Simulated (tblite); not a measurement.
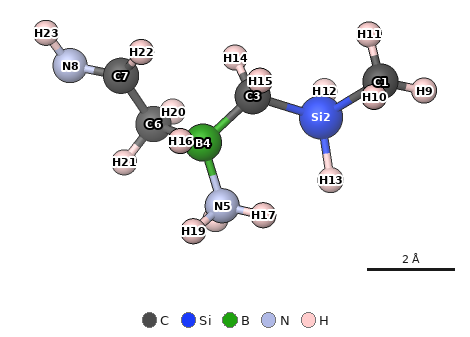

**Figure 1.** The input geometry (ball-and-stick view, seen at a tilt; atoms are numbered from 1 in the order of the input).

## Geometry relaxation, with input and output: C4H15BN2Si (part 1 of 3)

System: C4H15BN2Si.
Method: GFN2-xTB geometry optimisation, gas phase (tblite 0.8.0).

It belongs to a series of runs on one base structure; here: H on C replaced by CH=NH.

**What the program printed**
```
step      E/eV     max force
  0    -678.17811    3.197
  1    -678.53724    1.872
  2    -678.64158    1.613
  3    -678.73485    0.862
  4    -678.84866    1.014
  5    -678.90332    0.721
  6    -678.94215    0.402
  7    -678.96959    0.310
  8    -678.99304    0.394
  9    -679.01254    0.316
 10    -679.02929    0.257
 11    -679.04284    0.249
 12    -679.05376    0.244
 13    -679.06329    0.219
 14    -679.07247    0.193
 15    -679.08230    0.206
 16    -679.09312    0.230
 17    -679.10326    0.240
 18    -679.11174    0.216
 19    -679.11913    0.159
 20    -679.12590    0.170
 21    -679.13293    0.201
 22    -679.14048    0.219
 23    -679.14829    0.195
 24    -679.15698    0.218
 25    -679.16692    0.266
 26    -679.17615    0.213
 27    -679.18351    0.230
 28    -679.19017    0.182
 29    -679.19702    0.250
 30    -679.20370    0.246
 31    -679.20631    0.343
 32    -679.21295    0.168
 33    -679.21683    0.137
 34    -679.22448    0.255
 35    -679.23019    0.259
 36    -679.23603    0.234
 37    -679.24001    0.195
 38    -679.24388    0.153
 39    -679.24734    0.157
 40    -679.25081    0.167
 41    -679.25368    0.178
 42    -679.25646    0.242
 43    -679.25962    0.156
 44    -679.26290    0.159
 45    -679.26601    0.107
 46    -679.26819    0.107
 47    -679.27066    0.147
 48    -679.27327    0.107
 49    -679.27610    0.130
 50    -679.27861    0.109
 51    -679.28114    0.125
 52    -679.28370    0.158
 53    -679.28659    0.159
 54    -679.28948    0.152
 55    -679.29250    0.118
 56    -679.29563    0.134
 57    -679.29849    0.112
 58    -679.30117    0.125
 59    -679.30448    0.170
 60    -679.30847    0.169
 61    -679.31310    0.176
 62    -679.31663    0.107
 63    -679.31877    0.077
 64    -679.31980    0.068
 65    -679.32120    0.069
 66    -679.32228    0.095
 67    -679.32333    0.083
 68    -679.32413    0.060
 69    -679.32482    0.066
 70    -679.32552    0.072
 71    -679.32647    0.105
 72    -679.32778    0.102
 73    -679.32936    0.074
 74    -679.33079    0.099
 75    -679.33216    0.103
 76    -679.33356    0.092
 77    -679.33497    0.071
 78    -679.33634    0.084
 79    -679.33788    0.095
 80    -679.33982    0.118
 81    -679.34234    0.134
 82    -679.34493    0.136
 83    -679.34728    0.102
 84    -679.34902    0.099
 85    -679.35089    0.093
 86    -679.35249    0.095
 87    -679.35501    0.140
 88    -679.35742    0.123
 89    -679.35987    0.117
 90    -679.36140    0.093
 91    -679.36267    0.072
 92    -679.36376    0.062
 93    -679.36504    0.073
 94    -679.36602    0.076
 95    -679.36691    0.055
 96    -679.36777    0.069
 97    -679.36876    0.060
 98    -679.36958    0.053
 99    -679.37016    0.046
100    -679.37060    0.052
101    -679.37111    0.053
102    -679.37177    0.061
103    -679.37258    0.058
104    -679.37335    0.054
105    -679.37418    0.065
106    -679.37495    0.070
107    -679.37555    0.052
108    -679.37600    0.047
109    -679.37642    0.045
110    -679.37681    0.039
111    -679.37711    0.055
112    -679.37731    0.034
113    -679.37753    0.042
114    -679.37776    0.033
115    -679.37797    0.029
116    -679.37812    0.026
117    -679.37828    0.029
118    -679.37848    0.037
119    -679.37872    0.032
120    -679.37894    0.030
121    -679.37914    0.029
122    -679.37936    0.039
123    -679.37968    0.048
124    -679.37999    0.037
125    -679.38018    0.033
126    -679.38027    0.029
127    -679.38033    0.019
128    -679.38041    0.018
129    -679.38048    0.015
130    -679.38052    0.017
131    -679.38056    0.018
132    -679.38060    0.014
133    -679.38065    0.015
134    -679.38069    0.010
135    -679.38071    0.010
```

**Trajectory as extended XYZ (Å, eV, eV/Å), 21 of the 136 frames kept, from step=0 to step=135**
```
23
Properties=species:S:1:pos:R:3:forces:R:3 step=0 energy=-678.17811
C     3.5129   -0.0668   -0.1337   -0.5210   0.3940   0.4410
Si    1.8138   -0.7162   -0.6776    1.3800  -0.0510  -0.9920
C     0.5873    0.4055    0.0673    0.0460   1.9620  -0.3070
B    -0.7552   -0.2344    0.5539   -0.7190   1.7580   1.6090
N    -0.7186   -1.7423    0.8145   -1.6640  -2.6560   0.6310
C    -1.9374    0.1902   -0.4329   -0.2070  -0.8830   0.4830
C    -2.2505    1.6105   -0.0896   -1.9990   0.2440  -1.2410
N    -3.3938    2.0425   -0.4420    0.4130   0.1940   0.3040
H     4.3364   -0.6617   -0.5569   -0.2660   0.6570   0.4990
H     3.4897   -0.0494    0.9816    0.6020  -0.1550  -0.8760
H     3.5203    1.0023   -0.4521    0.5240  -0.9330   0.1460
H     1.7742   -0.5613   -2.1303   -0.0550  -0.3080  -0.2490
H     1.6565   -2.1233   -0.3143    0.1090  -0.4480   0.0130
H     0.3031    1.1747   -0.7166    0.5960  -0.5990   0.8630
H     1.0317    0.9764    0.9030    0.0430  -0.1410  -0.4770
H    -1.0265    0.2614    1.6378   -0.0080  -0.3170   0.1380
H     0.1930   -2.1182    1.1016   -0.3160   0.1470  -0.3960
H    -1.1334   -2.2622   -0.0035    0.8820   0.4750   0.8820
H    -1.3816   -1.9222    1.6178    0.8160   0.1660  -1.0410
H    -1.6358    0.0529   -1.4819   -0.4820   0.2460   0.2080
H    -2.8158   -0.4564   -0.1909    0.1280   0.7070  -0.7070
H    -1.5200    2.2083    0.4442    0.2820   0.0140   0.0120
H    -3.6549    3.0166   -0.2163    0.4160  -0.4710   0.0550
23
Properties=species:S:1:pos:R:3:forces:R:3 step=7 energy=-678.96959
C     3.5072   -0.0579   -0.1218    0.2710   0.0030  -0.0560
Si    1.8403   -0.7134   -0.7482    0.2120   0.2130   0.0770
C     0.6037    0.4427    0.0853   -0.0640  -0.0080   0.0580
B    -0.7915   -0.1536    0.6732   -0.1870   0.0310   0.0450
N    -0.7679   -1.8037    0.8508    0.0290  -0.0390   0.0090
C    -1.9827    0.1853   -0.3835   -0.1030  -0.1260   0.0030
C    -2.3467    1.6044   -0.1609   -0.2950   0.0460   0.0110
N    -3.4789    2.0619   -0.4638    0.0390  -0.0720   0.0930
H     4.3648   -0.6012   -0.5031    0.0200  -0.1090  -0.0710
H     3.5818   -0.0730    0.9659   -0.0950   0.0200  -0.1390
H     3.6214    0.9741   -0.4504    0.0210  -0.0360   0.1060
H     1.7733   -0.6348   -2.2203    0.0140  -0.1460   0.1240
H     1.7015   -2.1432   -0.3418    0.0880   0.0310  -0.1050
H     0.3694    1.1982   -0.6717   -0.0630  -0.0390   0.0910
H     1.1148    1.0100    0.8677    0.1060  -0.1470  -0.0080
H    -1.0494    0.2426    1.7850    0.0850  -0.1240  -0.2100
H     0.1728   -2.1278    1.0622   -0.0850   0.1020   0.1350
H    -1.0741   -2.2785    0.0044   -0.0650   0.1630   0.0760
H    -1.4060   -1.9857    1.6213    0.1140  -0.1540  -0.1910
H    -1.6849    0.0797   -1.4312    0.1920  -0.0230   0.0670
H    -2.8940   -0.4053   -0.2906   -0.1350  -0.0860   0.0680
H    -1.5661    2.1749    0.3515    0.0270   0.2730  -0.1160
H    -3.6136    3.0313   -0.1971   -0.1210   0.2270  -0.0690
23
Properties=species:S:1:pos:R:3:forces:R:3 step=14 energy=-679.07247
C     3.5625   -0.0578   -0.1444    0.0660   0.0370   0.0380
Si    1.8819   -0.6851   -0.7456   -0.1030  -0.0120  -0.0120
C     0.6027    0.4214    0.1006   -0.1270   0.0270   0.0780
B    -0.8177   -0.1513    0.6927   -0.0940  -0.1000   0.1360
N    -0.7770   -1.8096    0.8563   -0.0340   0.1000  -0.0300
C    -2.0364    0.1952   -0.3493    0.0770  -0.0280   0.0090
C    -2.4105    1.6248   -0.1740   -0.0220  -0.0210   0.0460
N    -3.5563    2.0813   -0.4226   -0.0140  -0.0350   0.0060
H     4.4048   -0.6251   -0.5214    0.0250  -0.0510  -0.0650
H     3.6010   -0.0875    0.9397    0.0580  -0.0500   0.0780
H     3.7014    0.9795   -0.4304    0.0530   0.0420  -0.0750
H     1.7858   -0.7033   -2.2051    0.0210   0.0680  -0.1410
H     1.7647   -2.1192   -0.3849    0.0410  -0.1240   0.1130
H     0.3525    1.2026   -0.6240    0.0480  -0.0360   0.0290
H     1.1489    0.9568    0.8841   -0.1000  -0.0610   0.0660
H    -1.0472    0.2186    1.8055    0.0430   0.0440  -0.0120
H     0.1715   -2.0916    1.0929   -0.1260   0.0110  -0.0840
H    -1.0688   -2.2337   -0.0202    0.1240   0.0160   0.0820
H    -1.4176   -2.0730    1.6009    0.0520   0.0170  -0.1440
H    -1.6540    0.0789   -1.3673   -0.0430   0.0490  -0.0820
H    -2.9448   -0.4156   -0.2992    0.0920   0.0740   0.1190
H    -1.5988    2.2404    0.2367    0.0590   0.0900  -0.1370
H    -3.6534    3.0802   -0.2378   -0.0940  -0.0580  -0.0200
23
Properties=species:S:1:pos:R:3:forces:R:3 step=20 energy=-679.12590
C     3.5963   -0.0596   -0.1585   -0.0520  -0.0510  -0.0280
Si    1.8949   -0.6798   -0.7422   -0.0930  -0.1230   0.0380
C     0.5823    0.3865    0.1308    0.1550   0.0620  -0.0140
B    -0.8457   -0.1523    0.7237    0.1290  -0.0010  -0.0440
N    -0.7918   -1.7901    0.8431   -0.0040  -0.0980  -0.0310
C    -2.0431    0.2204   -0.3198   -0.0660   0.0350   0.0020
C    -2.4352    1.6505   -0.1831    0.0740   0.0120  -0.1210
N    -3.6093    2.0582   -0.3741   -0.0740   0.0000   0.0190
H     4.4124   -0.6502   -0.5570    0.0380  -0.0860  -0.0570
H     3.6521   -0.1159    0.9249    0.0480   0.0250   0.0290
H     3.7804    0.9723   -0.4418   -0.0740   0.0190  -0.0130
H     1.8055   -0.7031   -2.2178   -0.0090   0.0630   0.1560
H     1.8291   -2.1346   -0.3568   -0.0030   0.1700  -0.0030
H     0.3479    1.1918   -0.5721    0.0840   0.0010   0.0410
H     1.1058    0.8865    0.9485    0.1010   0.0430   0.0210
H    -1.0422    0.2300    1.8339   -0.0640  -0.0150   0.0500
H     0.1565   -2.0562    1.0867    0.0330   0.0080   0.0430
H    -1.0204   -2.2000   -0.0558   -0.0220   0.0150  -0.0560
H    -1.4390   -2.1214    1.5509   -0.0480   0.0330  -0.0420
H    -1.6655    0.1038   -1.3428   -0.0680  -0.0150   0.0290
H    -2.9387   -0.3986   -0.2386   -0.0650   0.0510   0.0010
H    -1.6014    2.3208    0.0807   -0.0030  -0.0220  -0.0740
H    -3.7357    3.0679   -0.2797   -0.0200  -0.1280   0.0530
23
Properties=species:S:1:pos:R:3:forces:R:3 step=27 energy=-679.18351
C     3.6317   -0.0946   -0.1776   -0.0400   0.0140   0.0000
Si    1.8998   -0.6806   -0.6885    0.0750  -0.0330   0.0150
C     0.6155    0.3942    0.2004    0.0510  -0.0060  -0.0330
B    -0.8376   -0.1428    0.7436   -0.0350   0.1860  -0.1300
N    -0.7995   -1.7868    0.8022   -0.0020   0.0620  -0.0080
C    -2.0477    0.2476   -0.2927   -0.0590   0.0160  -0.1210
C    -2.4518    1.6750   -0.2430    0.0320  -0.0010   0.0410
N    -3.6661    1.9987   -0.3052    0.0440   0.0540   0.0900
H     4.4093   -0.7099   -0.6245   -0.0190   0.1020   0.0390
H     3.7454   -0.1376    0.9030    0.0600  -0.0230  -0.0340
H     3.7922    0.9378   -0.4767    0.0770  -0.0430  -0.0240
H     1.8032   -0.6492   -2.1553   -0.0740  -0.0300   0.0090
H     1.8729   -2.1160   -0.2993   -0.0980  -0.0780   0.0010
H     0.4268    1.2121   -0.4999   -0.0100   0.0890   0.1000
H     1.1570    0.8556    1.0315   -0.0640   0.0420   0.0170
H    -1.0655    0.2090    1.8574   -0.0010  -0.0330   0.0660
H     0.1350   -2.0369    1.1057   -0.0090  -0.0980   0.0070
H    -0.9720   -2.1609   -0.1248    0.0500   0.0130  -0.0210
H    -1.4935   -2.1400    1.4514   -0.0440   0.0200  -0.0010
H    -1.7206    0.0904   -1.3248    0.1190  -0.1310  -0.0370
H    -2.9659   -0.3281   -0.1615    0.0320  -0.1250   0.0560
H    -1.6159    2.3908   -0.1645   -0.0980  -0.0050  -0.0420
H    -3.8573    2.9991   -0.2736    0.0150   0.0080   0.0080
23
Properties=species:S:1:pos:R:3:forces:R:3 step=34 energy=-679.22448
C     3.6570   -0.1108   -0.1891    0.0120  -0.0040  -0.0160
Si    1.9003   -0.6899   -0.6452    0.1350   0.2140   0.0290
C     0.6410    0.4216    0.2411   -0.0360  -0.0330   0.0410
B    -0.8286   -0.1101    0.7422   -0.0630   0.0040  -0.0560
N    -0.8025   -1.7669    0.7713    0.0500   0.0610   0.0070
C    -2.0471    0.2541   -0.3033    0.0170  -0.0050   0.0080
C    -2.4741    1.6776   -0.2965    0.0410  -0.0990   0.0850
N    -3.6930    1.9801   -0.2259   -0.0780  -0.0890  -0.0390
H     4.4198   -0.7245   -0.6639   -0.0570   0.0240   0.0190
H     3.8263   -0.1533    0.8862   -0.0280   0.0050  -0.0910
H     3.8244    0.9174   -0.5057   -0.0210  -0.0740   0.0360
H     1.7590   -0.6410   -2.1064   -0.0510  -0.0610  -0.0450
H     1.8432   -2.1279   -0.2689   -0.0500  -0.0340   0.0240
H     0.4849    1.2747   -0.4227   -0.0170   0.0080  -0.0230
H     1.1689    0.8514    1.0959   -0.0030  -0.0240   0.0770
H    -1.0808    0.1905    1.8662    0.0130   0.0690   0.0210
H     0.1003   -2.0631    1.1247    0.0350  -0.0070   0.0350
H    -0.9222   -2.1212   -0.1700    0.0070   0.0080  -0.0970
H    -1.5404   -2.1198    1.3681   -0.1150   0.0210   0.0230
H    -1.7156    0.0256   -1.3226    0.0110   0.0320   0.0200
H    -2.9499   -0.3329   -0.1088    0.0690  -0.0320  -0.0380
H    -1.6645    2.4209   -0.3400    0.0610  -0.0300  -0.0920
H    -3.9110    2.9742   -0.2437    0.0660   0.0440   0.0720
23
Properties=species:S:1:pos:R:3:forces:R:3 step=40 energy=-679.25081
C     3.6810   -0.1236   -0.2067   -0.0190   0.0210  -0.0150
Si    1.9058   -0.6620   -0.6120   -0.0830  -0.0560  -0.0230
C     0.6588    0.4484    0.2896   -0.0230   0.0000   0.0120
B    -0.8224   -0.0870    0.7431    0.0430  -0.0410   0.0770
N    -0.8038   -1.7451    0.7444   -0.0290   0.0290   0.0270
C    -2.0355    0.2476   -0.3117    0.0460  -0.0730   0.0060
C    -2.4891    1.6554   -0.3283   -0.0330  -0.0200  -0.1310
N    -3.7039    1.9467   -0.1663    0.0990  -0.0070   0.1340
H     4.4197   -0.7451   -0.7033   -0.0230  -0.0140  -0.0250
H     3.8829   -0.1658    0.8597   -0.0320  -0.0280   0.0200
H     3.8475    0.9013   -0.5228    0.0320   0.0360  -0.0250
H     1.6979   -0.6609   -2.0697    0.0090   0.0180  -0.0070
H     1.7943   -2.1055   -0.2367    0.0500   0.0570   0.0410
H     0.5273    1.3230   -0.3532   -0.0030   0.0100   0.0530
H     1.1620    0.8357    1.1808    0.0280  -0.0060  -0.0410
H    -1.0894    0.2120    1.8682   -0.0160  -0.0040  -0.0580
H     0.0635   -2.0827    1.1510   -0.0610   0.0380   0.0300
H    -0.8683   -2.0712   -0.2158    0.0160   0.0320   0.0490
H    -1.6034   -2.0723    1.2778    0.0300  -0.0170  -0.0400
H    -1.7011   -0.0044   -1.3221    0.0340   0.0460  -0.0440
H    -2.9117   -0.3630   -0.0852   -0.0560  -0.0140  -0.0570
H    -1.7022    2.4029   -0.5185    0.0200  -0.0360   0.0420
H    -3.9145    2.9427   -0.1796   -0.0280   0.0280  -0.0250
23
Properties=species:S:1:pos:R:3:forces:R:3 step=47 energy=-679.27066
C     3.6778   -0.1225   -0.2304    0.0070   0.0020  -0.0220
Si    1.8922   -0.6399   -0.6043   -0.0940  -0.0950  -0.0080
C     0.6637    0.4631    0.3257   -0.0270   0.0280  -0.0110
B    -0.8243   -0.0777    0.7496    0.0140   0.0290   0.0530
N    -0.8125   -1.7230    0.7441   -0.0250  -0.0130   0.0240
C    -2.0227    0.2259   -0.3375    0.0430   0.0060   0.0020
C    -2.4882    1.6259   -0.3609    0.1140  -0.0040   0.0290
N    -3.6745    1.9260   -0.0738   -0.1310   0.0330  -0.0570
H     4.3905   -0.7600   -0.7411    0.0320  -0.0550  -0.0510
H     3.8900   -0.1875    0.8321   -0.0080   0.0130   0.0410
H     3.8761    0.8975   -0.5415   -0.0190   0.0590  -0.0090
H     1.6547   -0.6674   -2.0580    0.0070   0.0220   0.0130
H     1.7889   -2.0715   -0.1808    0.0430   0.0470  -0.0120
H     0.5427    1.3653   -0.2781   -0.0130   0.0120  -0.0050
H     1.1776    0.8161    1.2256   -0.0200  -0.0450   0.0020
H    -1.1136    0.2360    1.8631   -0.0530  -0.0120  -0.0360
H     0.0188   -2.0785    1.2040   -0.0140  -0.0010   0.0320
H    -0.8164   -2.0164   -0.2278    0.0480  -0.0420   0.0440
H    -1.6541   -2.0516    1.2068    0.0310  -0.0230   0.0030
H    -1.6607   -0.0087   -1.3424    0.0240  -0.0340  -0.0180
H    -2.8940   -0.3972   -0.1219    0.0040  -0.0040  -0.0610
H    -1.7121    2.3561   -0.6355   -0.0080   0.0730  -0.0420
H    -3.9049    2.9168   -0.1337    0.0450   0.0060   0.0870
23
Properties=species:S:1:pos:R:3:forces:R:3 step=54 energy=-679.28948
C     3.6506   -0.1181   -0.2581    0.0310   0.0170   0.0090
Si    1.8607   -0.6287   -0.6091   -0.0180  -0.0300  -0.0080
C     0.6488    0.4747    0.3368   -0.0150  -0.0020   0.0660
B    -0.8349   -0.0699    0.7499   -0.1070  -0.0470  -0.0280
N    -0.8128   -1.7141    0.7753   -0.0100  -0.1290   0.0090
C    -1.9926    0.2057   -0.3880   -0.0600   0.1140  -0.0650
C    -2.4617    1.6062   -0.3823   -0.0760   0.1290  -0.0240
N    -3.6358    1.9127   -0.0407    0.0890  -0.0260   0.0290
H     4.3506   -0.7656   -0.7765    0.0280   0.0060  -0.0100
H     3.8588   -0.1918    0.8050    0.0520   0.0060   0.0240
H     3.8586    0.9029   -0.5593   -0.0120   0.0360  -0.0340
H     1.6188   -0.6545   -2.0588   -0.0320  -0.0290  -0.0190
H     1.8029   -2.0446   -0.1385   -0.0400  -0.0080  -0.0670
H     0.5311    1.3991   -0.2349    0.0210  -0.0480   0.0170
H     1.1732    0.7831    1.2447   -0.0020   0.0320   0.0560
H    -1.1787    0.2592    1.8421    0.0250   0.0190  -0.0170
H    -0.0163   -2.0751    1.2898    0.0150   0.0570   0.0540
H    -0.7483   -2.0209   -0.1904    0.0170  -0.0300   0.0270
H    -1.6802   -2.0503    1.1841    0.0300   0.0270  -0.0050
H    -1.5877   -0.0168   -1.3791    0.0210   0.0150   0.0010
H    -2.8643   -0.4310   -0.2157    0.0210   0.0310  -0.0170
H    -1.7046    2.3524   -0.6809    0.0000  -0.0670   0.0260
H    -3.8411    2.9123   -0.0325    0.0230  -0.0750  -0.0260
23
Properties=species:S:1:pos:R:3:forces:R:3 step=61 energy=-679.31310
C     3.6307   -0.1036   -0.2927   -0.0380  -0.0060   0.0020
Si    1.8244   -0.6207   -0.6045    0.1620   0.0670   0.0160
C     0.6254    0.4598    0.3903    0.1380  -0.0130  -0.0760
B    -0.8728   -0.0760    0.7331    0.0470  -0.1050  -0.0410
N    -0.8149   -1.7279    0.8202   -0.0010   0.1240   0.0410
C    -1.9555    0.2074   -0.4723   -0.0580   0.0120   0.0040
C    -2.4273    1.6065   -0.4194    0.0790  -0.0130   0.0290
N    -3.5719    1.8949    0.0174   -0.0520  -0.0060  -0.0020
H     4.3219   -0.7534   -0.8277   -0.0670   0.1020   0.0300
H     3.8702   -0.1766    0.7677   -0.0080   0.0240  -0.0970
H     3.8237    0.9219   -0.6015   -0.0080  -0.0890   0.0010
H     1.5480   -0.6581   -2.0532   -0.0150   0.0320   0.0690
H     1.7842   -2.0380   -0.1580   -0.0350  -0.1030  -0.0040
H     0.5289    1.3956   -0.1602   -0.0020   0.0850  -0.0210
H     1.1361    0.7478    1.3135    0.0140  -0.0620   0.0320
H    -1.2606    0.2856    1.7935   -0.0680  -0.0080   0.0940
H    -0.0603   -2.0112    1.4368   -0.0220   0.0190  -0.0070
H    -0.6420   -2.0853   -0.1127    0.0100  -0.0180  -0.0060
H    -1.7043   -2.0662    1.1667   -0.0770  -0.0360   0.0320
H    -1.4887    0.0056   -1.4386   -0.0250   0.0620  -0.0220
H    -2.8332   -0.4297   -0.3588   -0.0090  -0.0590  -0.0140
H    -1.6855    2.3581   -0.7324    0.0160   0.0150  -0.0250
H    -3.7811    2.8906    0.0757    0.0170  -0.0240  -0.0360
```

Cost: the GFN2-xTB geometry optimisation behind this (23 atoms in its input) took 0.96 s of wall time on one thread of Intel Xeon 6975P-C, with a peak memory of 0.18 GiB. The host was shared, so the time is rough.
